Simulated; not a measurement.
## Electronic structure of C10ClCo2O9Rh in real space

Input

```
crystal:
  periodic: [false, false, false]
  atoms:
    - symbol: C
      position_ang: [0.120216, -0.030972, -1.297767]
    - symbol: C
      position_ang: [2.425095, -1.369715, -0.110718]
    - symbol: C
      position_ang: [0.386378, -1.733841, 1.755715]
    - symbol: C
      position_ang: [0.243290, -2.758903, -0.886250]
    - symbol: C
      position_ang: [-2.527900, -1.393301, -0.505619]
    - symbol: C
      position_ang: [-1.952671, 0.415820, 1.850337]
    - symbol: C
      position_ang: [-2.527608, 1.431918, -0.997815]
    - symbol: C
      position_ang: [2.420893, 1.508304, -0.869496]
    - symbol: C
      position_ang: [0.112027, 2.726230, -0.303103]
    - symbol: C
      position_ang: [1.244195, 1.227983, 1.740638]
    - symbol: Cl
      position_ang: [0.197288, -0.070348, -3.019211]
    - symbol: Co
      position_ang: [0.668227, -1.291866, 0.022497]
    - symbol: Co
      position_ang: [0.886324, 1.166707, -0.035323]
    - symbol: O
      position_ang: [3.576729, -1.460292, -0.192891]
    - symbol: O
      position_ang: [0.184327, -2.059413, 2.847615]
    - symbol: O
      position_ang: [0.005588, -3.716303, -1.490103]
    - symbol: O
      position_ang: [-3.146712, -2.329460, -0.782058]
    - symbol: O
      position_ang: [-2.184168, 0.631125, 2.959074]
    - symbol: O
      position_ang: [-3.183500, 2.159425, -1.608895]
    - symbol: O
      position_ang: [3.397169, 1.780913, -1.425729]
    - symbol: O
      position_ang: [-0.351463, 3.776229, -0.465493]
    - symbol: O
      position_ang: [1.480748, 1.264992, 2.872390]
    - symbol: Rh
      position_ang: [-1.474492, 0.124780, -0.057795]
basis:
  gaussian:
    orbitals: def2-SVP
hamiltonian:
  xc: {name: PBE0}
output:
  forces: true
  orbitals: {seedname: orbitals}
```

Launched as:

```sh
dft run input.yaml --threads 8 --pin off --max-ram 20880MiB --events-out events.jsonl --progress --plain --runs-dir runs
```

Geometry: PBE-D3(BJ)/def2-SVP; core potentials replace the inner electrons of Rh.

Method: isolated molecule in a Gaussian basis; Kohn-Sham density functional theory, functional PBE0.

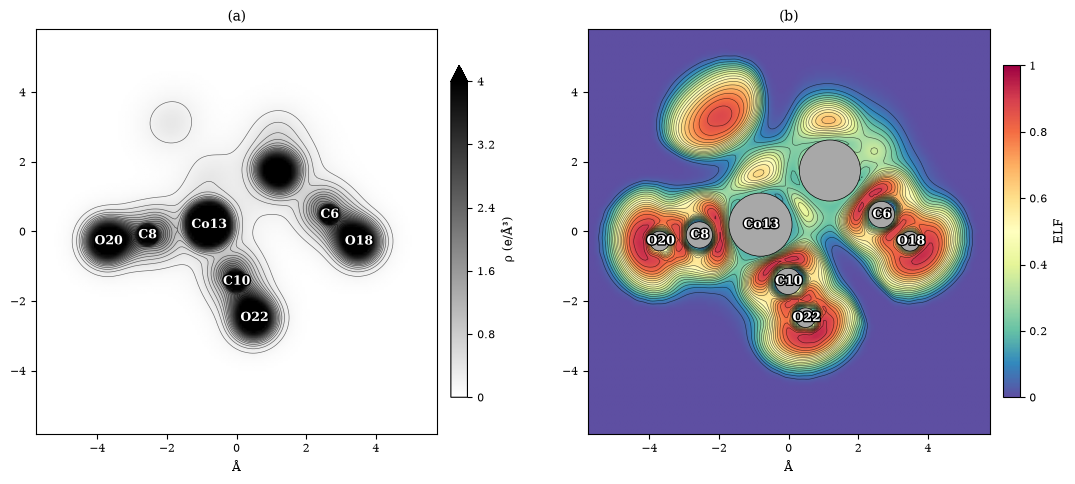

Figure 1. (a) electron density; (b) ELF on the plane of atoms C8, Co13 and C10. Grey discs cover the atomic cores in the ELF map.

Interpret the plot.

Answer.
- The plane passes through C, Co and O nuclei.
- C–O (1.15 Å): the density is about 3.8 e/Å³ at the midpoint; the ELF peaks at about 0.90 between the atoms: a short, multiple covalent bond.
- C–Co (1.78 Å): the density is about 1 e/Å³ at the midpoint; the ELF peaks at about 0.90 in the valence shell of C, 0.6 Å from its nucleus, and is about 0.25 at the midpoint.
- C–Co (1.81 Å): ρ is about 0.94 e/Å³ halfway; the ELF peaks at about 0.90 in the valence shell of C, 0.6 Å from its nucleus, and is about 0.20 at the midpoint.
- The ELF also peaks beside O22, O18, O20 and Cl11, away from the bonds: lone-pair regions.

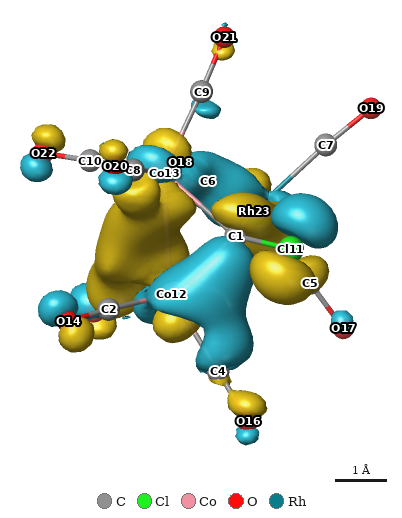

Figure 2. The HOMO at ±0.1 Å⁻³ᐟ² (yellow and cyan are the two phases), seen at an oblique angle.

Where does this orbital lie, and at what energy?

Answer. It lies mainly on Co12 (about 30 %), Co13 (about 15 %), Rh23 (about 10 %), C1 (about 5 %) and Cl11 (about 5 %). Its energy is −7.15 eV.

The run behind this (23 atoms in its input) took 20 s of wall time on 8 threads of Intel Xeon Platinum 8488C (Sapphire Rapids). The host was shared, and the program was a development build.
